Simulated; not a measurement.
Structure (in its standard cell), coordinates from a relaxation (final pressure about 20 GPa) with the program, DFT, PAW plane waves, r2scan; the starting structure was generated, so it need not be a known form of this composition:

```cif
data_structure
_symmetry_space_group_name_H-M 'Fd-3m:1'
_symmetry_Int_Tables_number 227
_cell_length_a 8.8787
_cell_length_b 8.8787
_cell_length_c 8.8787
_cell_angle_alpha 90.000
_cell_angle_beta 90.000
_cell_angle_gamma 90.000
_cell_volume 699.92
loop_
_atom_site_label
_atom_site_type_symbol
_atom_site_symmetry_multiplicity
_atom_site_Wyckoff_symbol
_atom_site_fract_x
_atom_site_fract_y
_atom_site_fract_z
_atom_site_occupancy
Lu1 Lu 16 c 0.12500 0.62500 0.62500 1
N1 N 32 e 0.38141 0.38141 0.88141 1
Mg1 Mg 8 b 0.50000 0.00000 0.00000 1
```

> What does the kinematic electron diffraction pattern along [221] look like at 100 kV (B = 0.8 Å²)?

The spots form a rectangular net whose two shortest vectors correspond to d = 3.14 Å and 1.05 Å, 90.0° apart. They are 2 -2 0 and 2 2 -8 (weak). The pattern has symmetry 2mm. The lattice centring (F) removes all reflections that break h + k = 2n, h + l = 2n; a glide plane extinguishes reflections such as 0 2 -4, 2 0 -4, 0 6 -12; reflections such as 2 -4 4, 4 -2 -4, 4 -6 4 are allowed by the space group alone, but for these atoms absent or too weak to see.

Strongest reflections with d > 0.80 Å, one of each family (|F|² from tabulated Gaussian fits of the electron scattering factors, times a small damping for the curvature of the Ewald sphere):

| hkl | d (Å) | I (strongest = 100) |
| --- | --- | --- |
| 4 -4 0 | 1.570 | 100 |
| 4 0 -8 | 0.993 | 19 |
| 2 -2 0 | 3.139 | 4 |
| 6 -6 0 | 1.046 | 0 |
| 2 2 -8 | 1.046 | 0 |

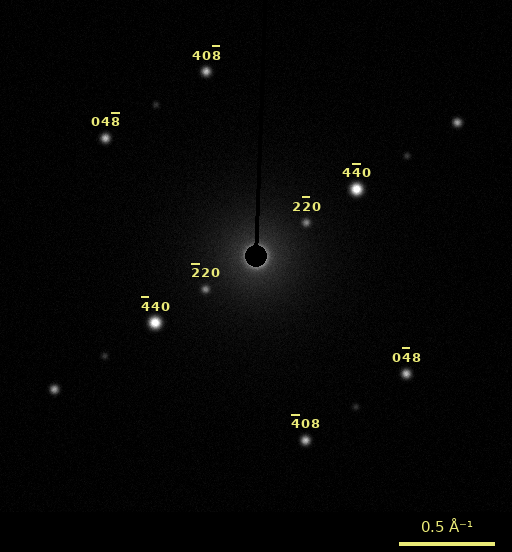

Calculated pattern, seen from the source side with [221] pointing towards the source.

The run behind this (14 atoms in its input) took 5.4 min on 2 threads of Arm Neoverse V1, with a peak memory of 1.2 GiB. The command was `dft run input.yaml --threads 2 --pin off --max-ram 2560MiB --backend cpu --events-out ev --progress --plain --runs-dir out`. The host was shared, so the time is rough. The program was a development build.
